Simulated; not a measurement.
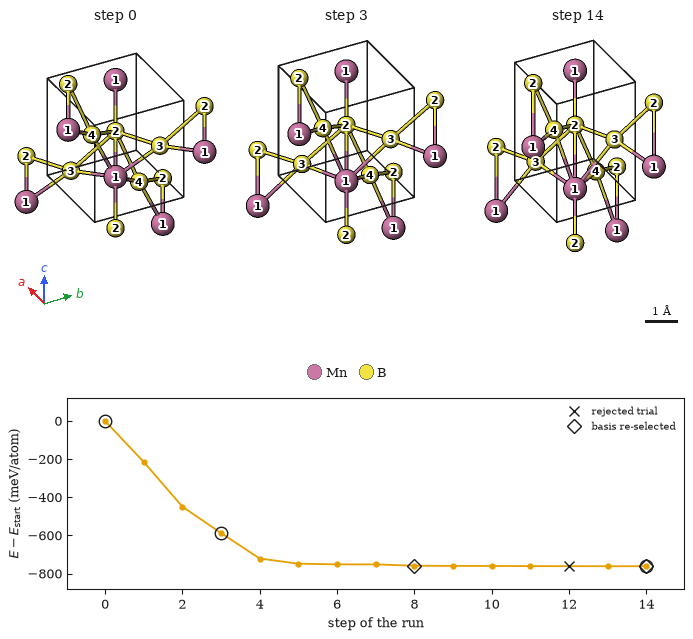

Frames of a relaxation of crystalline MnB₃ (a generated structure, set up in P4mm) (coarse preliminary run), marked on the history of the run. A ball-and-stick model of the cell of the calculation, seen from a free direction.

Theory: DFT PBE, scalar-relativistic, plane waves, PAW. Settings: plane-wave cutoff 420 eV; k-point mesh 6 × 6 × 6; occupations gaussian; smearing width 0.1 eV; collinear spin; cell and atoms relaxed; force threshold 0.04 eV/Å; at most 70 steps.

Question: What happens along the run?

Answer: The energy falls by 761 meV per atom in 11 accepted moves (14 points after the start). Largest force component: 9.1 eV/Å at the start, 0.026 eV/Å at the end. The pressure goes from 45.47 to −0.04 GPa. The line search rejected the trial step at point 12 of the run. The SCF was repeated twice at an unchanged geometry on a basis and grid sized afresh for the cell, which shifted the energy by 7.0 meV per atom at most. The largest move relative to the cell is that of Mn1, 0.37 Å along −c. Largest moves by element: Mn 0.37 Å, B 0.21 Å. The drawn cell changes as follows: a = b 3.224 → 2.854 Å (−11.5 %), c 3.654 → 4.451 Å (+21.8 %); the volume changes by −4.5 %. Near-neighbour distances that change, for instance: Mn1–B2 1.719 → 2.407 Å, Mn1–B3 1.759 → 2.028 Å, B2–B3 1.905 → 1.724 Å, Mn1–B2 (another image) 1.935 → 2.044 Å. Bond angles that change, for instance: B3–Mn1–B3 132.9° → 89.4°, Mn1–B3–Mn1 132.9° → 89.4°, Mn1–B3–B2 55.8° → 79.4°. The space group stays P4mm (No. 99). The program noted that the starting moments weren't kept. The run may lie on a higher electronic state than the lowest, so the end point isn't shown to be the ground-state structure. From step 0 to 3: Mn1 moves most (0.20 Å), volume +12.2 %, energy −587 meV per atom. From step 3 to 14: Mn1 moves most (0.16 Å), volume −14.9 %, energy −174 meV per atom.

```csv
step,"E − E(0), meV/atom","largest force component, eV/Å","pressure, GPa","volume, Å³/atom",note
0,0.00,9.1314,45.47,9.493,
1,-214.66,6.8208,22.87,10.160,
2,-448.88,2.2911,-3.37,10.876,
3,-587.26,1.4820,-9.48,10.654,
4,-720.80,0.6176,-10.86,9.965,
5,-747.78,0.5173,2.90,9.176,
6,-751.28,0.1887,0.56,9.189,
7,-751.51,0.0259,0.10,9.206,
8,-758.53,0.0273,0.91,9.206,"same geometry, new basis"
9,-759.41,0.0574,0.05,9.215,
10,-759.72,0.0615,0.01,9.183,
11,-760.57,0.0936,-0.04,9.116,
12,-759.96,0.1322,0.08,8.967,rejected
13,-761.11,0.0258,-0.03,9.066,
14,-761.09,0.0263,-0.04,9.066,"same geometry, new basis"
```

Cost: the PBE cell relaxation behind this (4 atoms in its input) took 52 s of wall time on one thread of AMD EPYC 9R45 (Zen 5), with a peak memory of 0.41 GiB. Launch command: `dft run input.yaml --threads 1 --pin off --max-ram 2560MiB --backend cpu --events-out ev --progress --plain --runs-dir out`. The host was shared, so the time is rough. The program was a development build.
